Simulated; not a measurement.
# Counting the atoms in a cell of PtGe

PtGe, cubic, space group F4̄3m (No. 216); a = 5.503 Å. The picture shows the structure after relaxing cell and atoms with LDA.

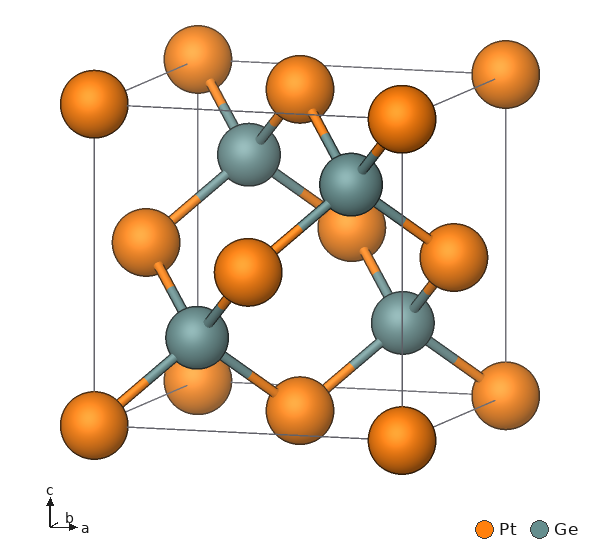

An atom on a face belongs half to this cell, one on an edge a quarter and one at a corner an eighth, since the neighbouring cells share it. That gives:

| element | place | drawn | share of each | atoms |
| --- | --- | --- | --- | --- |
| Pt | at a corner | 8 | 1/8 | 1 |
| Pt | on a face | 6 | 1/2 | 3 |
| Ge | inside | 4 | 1 | 4 |

So the cell holds 4 Pt and 4 Ge, which is four formula units of PtGe.

Its volume is 166.62 Å³ and the atoms in it weigh 1070.86 u, so the density is 1070.86 × 1.6605 / 166.62 = 10.67 g/cm³.

This arrangement was built for the calculation; it isn't taken from a measured crystal.

Measured cost: 11 s on 2 threads of Arm Neoverse V1, shared host (cell relaxation, LDA, GePt, 2 atoms, k-mesh 14×14×14, cutoff 420 eV).
